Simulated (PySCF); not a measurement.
## NMR shielding calculation of C$_{6}$H$_{12}$

System: C$_{6}$H$_{12}$.
Method: GIAO PBE0/pcSseg-1 NMR shielding, non-relativistic, gas phase (PySCF 2.14.0).

The geometry comes from this level: GFN2-xTB. Figures and captions count atoms from 1; the log counts them from 0 in places.

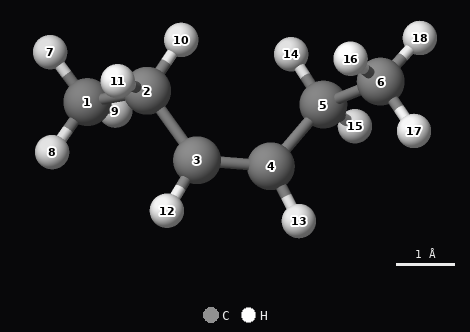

The structure as given in the input (ball-and-stick view, seen at a tilt; atoms are numbered from 1 in the order of the input). Bond lengths as drawn: C–C 1.32 to 1.53 Å and C–H 1.08 to 1.09 Å.

### Input file
```
{"job": {"kind": "nmr", "xc": "PBE0", "basis": "pcSseg-1", "pop": false}, "charge": 0, "multiplicity": 1}
C      2.685155     0.262684     0.152725
C      1.336051     0.753079    -0.374281
C      0.545581    -0.381559    -0.948530
C     -0.575931    -0.904732    -0.477658
C     -1.351536    -0.467960     0.726698
C     -2.666262     0.195003     0.312814
H      3.269028     1.094301     0.540996
H      3.253058    -0.217145    -0.641517
H      2.536867    -0.460230     0.951955
H      0.789110     1.245702     0.429141
H      1.510352     1.491722    -1.162069
H      0.984621    -0.814712    -1.839479
H     -1.028905    -1.728505    -1.016518
H     -0.772284     0.224499     1.337179
H     -1.574275    -1.347149     1.337847
H     -2.467983     1.084990    -0.280463
H     -3.265947    -0.488017    -0.285166
H     -3.241737     0.483298     1.189698
```

The first line tells a small driver script what to run in PySCF; the rest is the geometry in Å.

Machine: 1 CPU thread, shared host.

Run as:
```bash
OMP_NUM_THREADS=1 python <driver script> task.json out
```

### Log
```
coarse grid: 13960 points
cycle   1  E = -235.4303340467  dE =  4.373e-01  |g| = 4.214e-01  |ddm| = 3.529e+00
cycle   2  E = -235.4266682889  dE =  3.666e-03  |g| = 4.505e-01  |ddm| = 7.754e-01
cycle   3  E = -235.4807890575  dE = -5.412e-02  |g| = 2.357e-02  |ddm| = 4.013e-01
cycle   4  E = -235.4808911130  dE = -1.021e-04  |g| = 9.877e-03  |ddm| = 3.362e-02
cycle   5  E = -235.4809107385  dE = -1.963e-05  |g| = 3.745e-03  |ddm| = 1.099e-02
cycle   6  E = -235.4809139954  dE = -3.257e-06  |g| = 2.610e-04  |ddm| = 3.044e-03
final grid: 131712 points
cycle   7  E = -235.5185484457  dE = -3.809e-05  |g| = 8.712e-03  |ddm| = 2.452e-02
cycle   8  E = -235.5185444423  dE =  4.003e-06  |g| = 9.618e-03  |ddm| = 1.503e-02
cycle   9  E = -235.5185685738  dE = -2.413e-05  |g| = 3.252e-04  |ddm| = 7.910e-03
cycle  10  E = -235.5185685943  dE = -2.056e-08  |g| = 1.394e-04  |ddm| = 4.397e-04
cycle  11  E = -235.5185685988  dE = -4.480e-09  |g| = 3.372e-05  |ddm| = 1.416e-04
cycle  12  E = -235.5185685991  dE = -2.311e-10  |g| = 1.337e-05  |ddm| = 4.134e-05
```

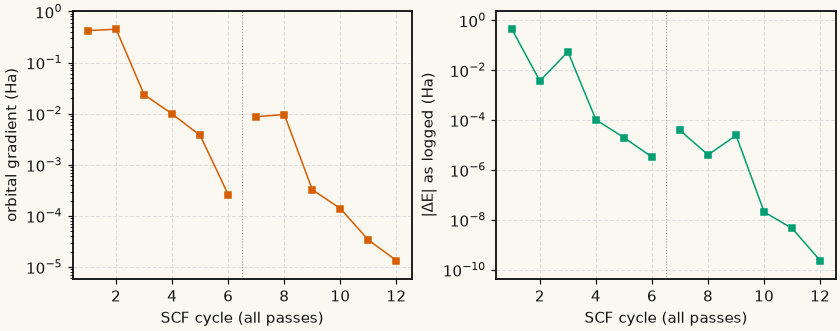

Convergence of the self-consistent field: orbital gradient and size of the energy change against the SCF cycle. The dotted line marks the change from a coarse to the final integration grid. The first 6 cycles use a coarse grid, the final grid takes over at cycle 7, and the field converges after 12 cycles in all.

```
converged SCF energy = -235.5185685991

GIAO shielding tensors (ppm)
atom      isotropic    diamagn.    paramagn.     s11        s22        s33       span
  0 C      169.670     246.541     -76.871    157.404    165.351    186.255     28.851
  1 C      161.862     247.800     -85.938    146.589    167.767    171.230     24.640
  2 C       48.469     257.523    -209.054    -64.388     60.813    148.982    213.370
  3 C       48.681     257.444    -208.762    -64.350     60.694    149.700    214.050
  4 C      161.794     247.870     -86.075    146.554    167.965    170.864     24.310
  5 C      169.565     246.585     -77.020    156.785    165.726    186.185     29.400
  6 H       30.535      28.255       2.280     26.236     27.663     37.704     11.468
  7 H       30.686      29.081       1.605     26.815     28.705     36.538      9.724
  8 H       30.913      30.211       0.701     26.642     29.887     36.209      9.567
  9 H       29.311      33.244      -3.933     24.671     29.497     33.766      9.095
 10 H       29.832      30.846      -1.014     25.384     28.219     35.893     10.510
 11 H       25.990      33.200      -7.210     23.697     25.574     28.699      5.002
 12 H       25.963      33.152      -7.189     23.653     25.606     28.629      4.977
 13 H       29.315      33.205      -3.890     24.755     29.488     33.702      8.947
 14 H       29.837      30.797      -0.960     25.446     28.154     35.911     10.465
 15 H       30.917      30.313       0.604     26.614     29.999     36.137      9.523
 16 H       30.688      29.100       1.588     26.828     28.703     36.532      9.704
 17 H       30.541      28.276       2.266     26.262     27.628     37.734     11.471
```

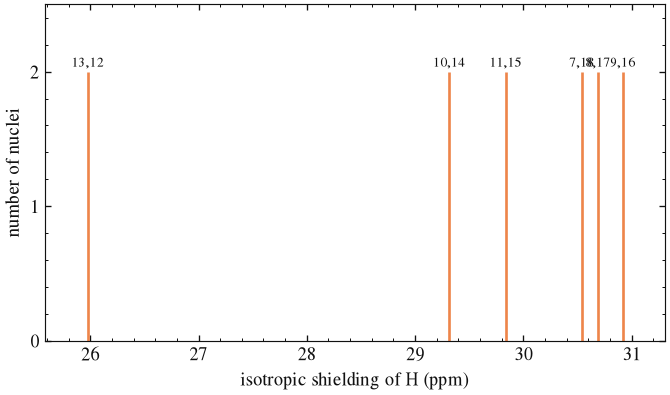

Isotropic shieldings of the hydrogen nuclei in this fixed geometry, labelled by atom number; shielding grows to the right, so chemical shift grows to the left. The least shielded is H13 (26.0 ppm), the most shielded H16 (30.9 ppm).

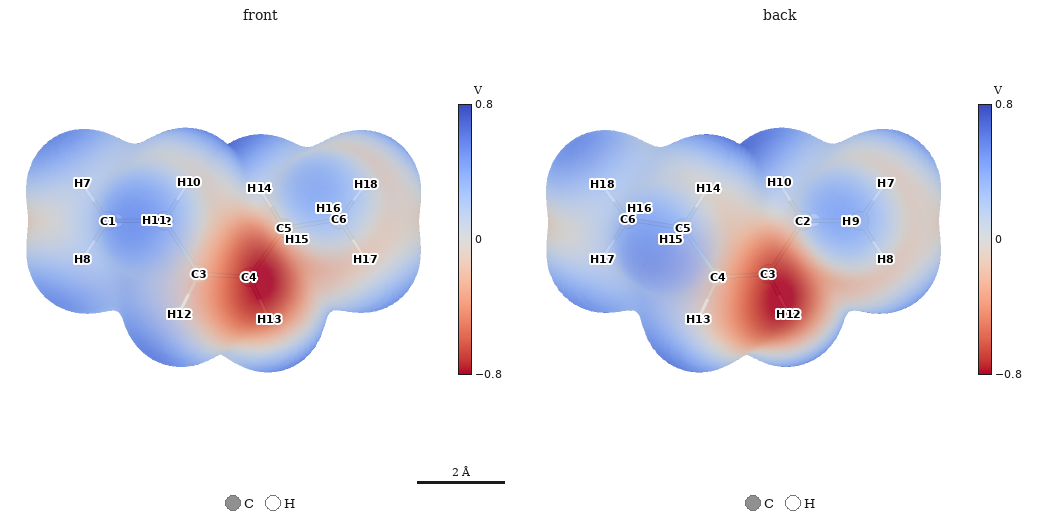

The molecular electrostatic potential painted on the density surface at 0.002 e/bohr³, seen face on and from behind; the colour scale runs from red (negative) to blue (positive). A positive charge is drawn to the negative regions and a negative charge to the positive ones.

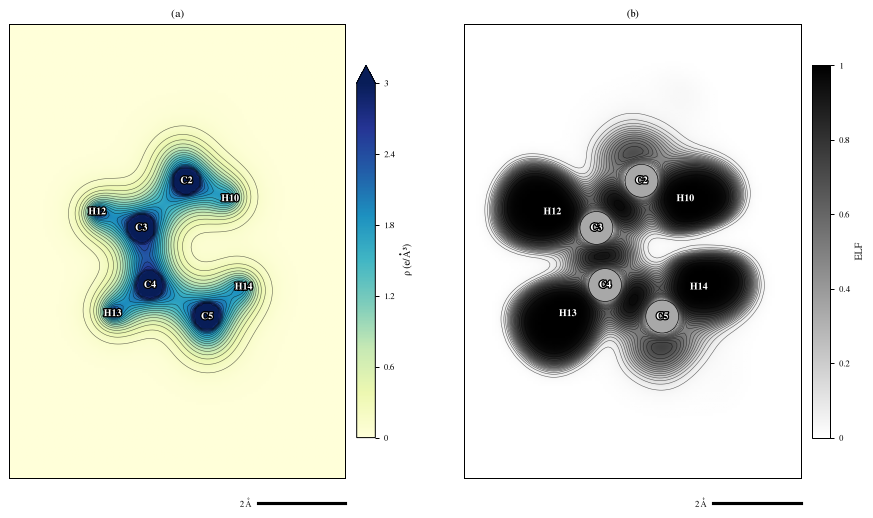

(a) total electron density; (b) electron localisation function on the plane of atoms C3, C4 and H13. Grey discs, where drawn, cover atomic cores. Atoms in the plane: C and H. C–C (1.32 Å): ρ is about 2.3 e/Å³ halfway; the ELF peaks at about 0.90 between the atoms (a double or triple bond). C–C (1.50 Å): ρ is about 1.7 e/Å³ halfway; the ELF peaks at about 0.95 between the atoms, which marks a shared electron pair.

### Summary

| quantity | value |
| --- | --- |
| outcome | converged |
| total energy | −235.518569 hartree |
| HOMO | −6.97 eV |
| LUMO | 0.67 eV |
| dipole moment | 0.27 D |
| isotropic shielding, C | 48.5 to 169.7 ppm |
| isotropic shielding, H | 26.0 to 30.9 ppm |
| wall time | 20 s |
| peak memory | 0.73 GiB |

Hardware: one thread of AMD EPYC 7B13. The machine was shared with other jobs.
